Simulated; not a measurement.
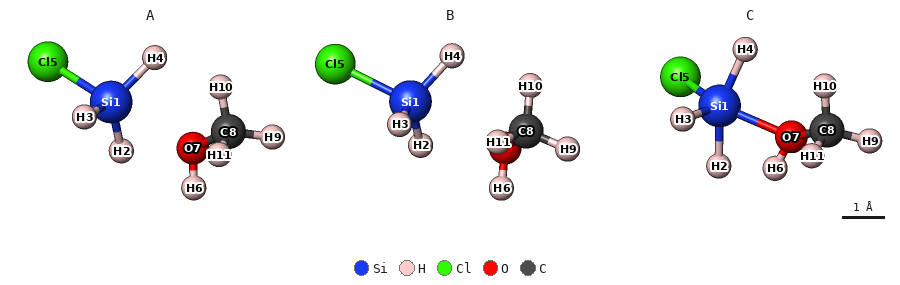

3 geometries from one relaxation of CH$_{7}$ClOSi (started from a transition state, displaced along its imaginary mode), in shuffled order. The picture is a ball-and-stick view, seen at a tilt.

The calculation used an electronic-structure code, RKS PBE0-D4/def2-TZVP. (force threshold 0.005 eV/Å; at most 200 steps)

### Order the frames from highest to lowest energy.

C, A, B. They are steps 0, 5, 19, at +147.8 kJ/mol, +9.36 kJ/mol relative to the last. The atom that moves furthest after the best rigid fit is Cl5 (1.40 Å). Largest moves by element: Cl 1.40 Å, H 0.89 Å, O 0.43 Å, Si 0.39 Å, C 0.16 Å. Among the contacts that change: Si1–H6 1.994 → 3.066 Å, Si1–O7 1.891 → 2.604 Å, H6–O7 0.880 → 0.960 Å, Si1–H2 1.549 → 1.477 Å. Bonds break: Si1–O7 (1.89 → 2.60 Å). Bond angles that change, for instance: H2–Si1–H4 157.0° → 114.3°, H2–Si1–H3 95.3° → 113.4°, H6–O7–C8 124.8° → 109.1°. Among other motions, groups turn about O7–C8 by about 25°. The energy falls by 147.8 kJ/mol in 18 accepted moves (19 points after the start). The largest force component goes from 6.2 to 0.0027 eV/Å. The line search rejected the trial step at point 7 of the run, counted from 0. Cost: 54 s on 4 threads of Arm Neoverse V1, with other jobs on the host.
